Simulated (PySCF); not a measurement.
**C2H6O: density, localisation and related maps**

```csv
atom,x (Å),y (Å),z (Å)
C,-0.8777,0.2671,-0.0402
C,0.4501,-0.4588,-0.2305
O,1.5602,0.3316,0.1260
H,-1.0383,0.5003,1.0117
H,-0.8798,1.1959,-0.6057
H,-1.6965,-0.3579,-0.3856
H,0.4486,-1.3955,0.3473
H,0.5994,-0.7053,-1.2842
H,1.4475,0.6287,1.0361
```

Geometry: GFN2-xTB.

Theory: PBE0/pcSseg-1, SCF density, in a chloroform solvent model, non-relativistic (PySCF).

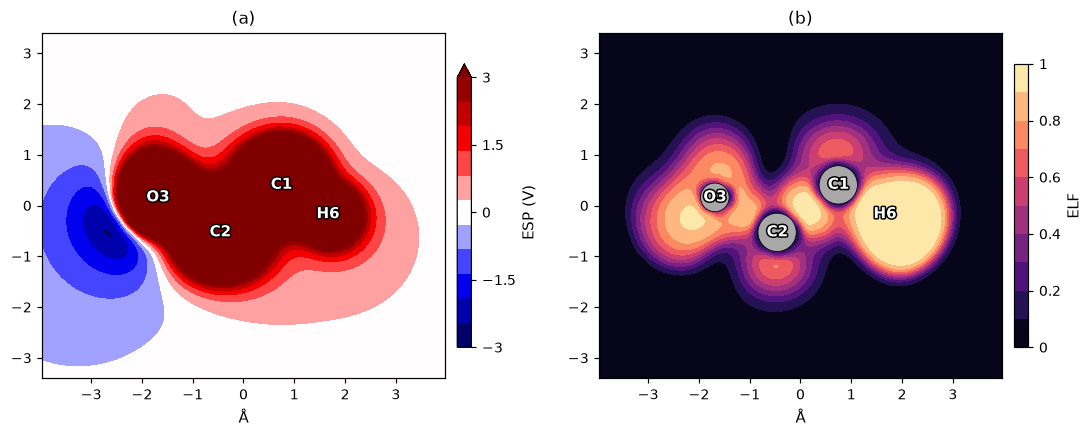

Figure 1. (a) electrostatic potential; (b) electron localisation function on the plane of atoms C2, C1 and H6. Grey discs cover the atomic cores in the ELF map.

### Describe what can be read from this map.

The section cuts through C, O and H sites. C–O (1.41 Å): the ELF peaks at about 0.90 between the atoms (a shared but strongly polarised pair). C–C (1.53 Å): the ELF peaks at about 0.95 between the atoms (a covalent bond). C–H (1.09 Å): the ELF climbs to about 1 towards the hydrogen, as it does in any bond to H (an ordinary covalent bond to hydrogen). The ELF also peaks beside O3, away from the bonds: lone-pair regions. In this plane, outside the dense part of the molecule, the potential is most negative (−2.5 V) near O3.

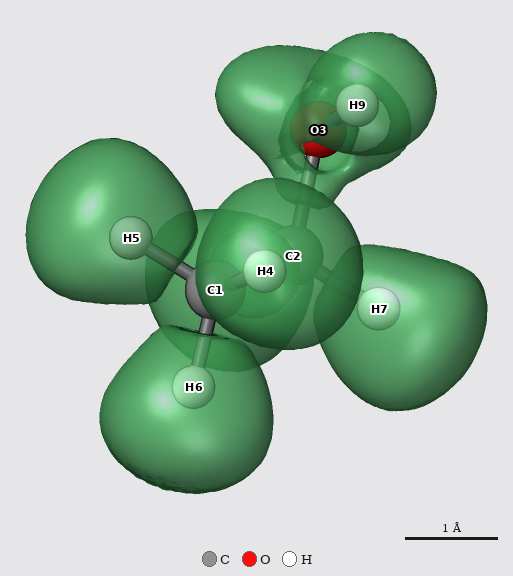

Figure 2. Isosurface of the ELF at 0.75 (green), seen at an oblique angle. Only the valence region is drawn (cores and ρ < 0.01 e/Å³ removed).

### Where are the electrons localised?

At this value the surface marks out one region between bonded C–C atoms (shared pairs), five regions around hydrogen nuclei and one joined region spread over several atoms (H, O), in which their bonds and any lone pairs are merged.

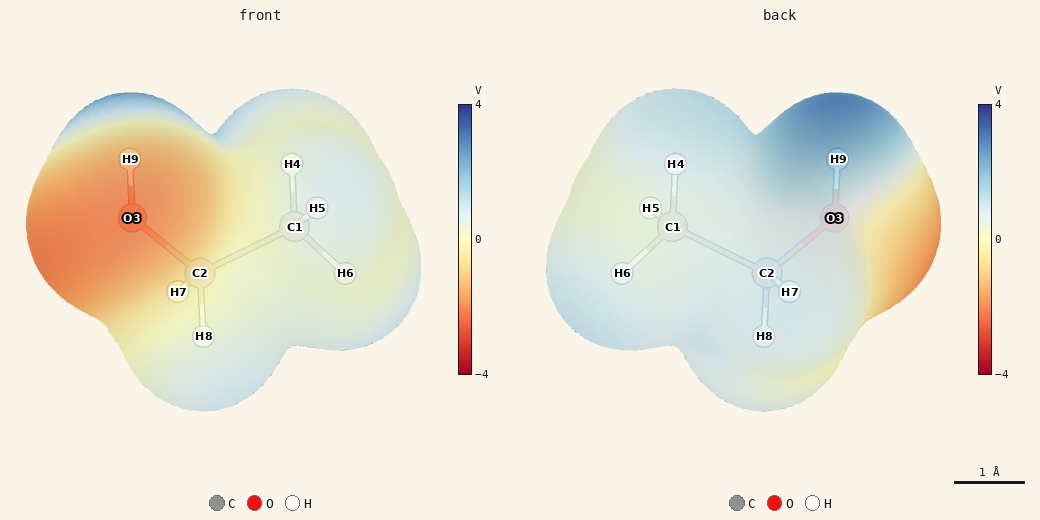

Figure 3. The molecular electrostatic potential painted on the density surface at 0.004 e/bohr³, seen from the front and from behind; the colour scale runs from red (negative) to blue (positive).

### Where is the surface potential most negative and most positive?

The most negative region (about −2.2 V, or −51 kcal/mol for a unit charge) lies over O3, the most positive (about +3.0 V, or +69 kcal/mol for a unit charge) over H9. O3 is a likely acceptor of a hydrogen bond.

Cost: the PBE0/pcSseg-1 NMR shielding run behind this (9 atoms in its input) took 5.8 s of wall time on one thread of Arm Neoverse V1, with a peak memory of 0.39 GiB. The host was shared, so the time is rough.
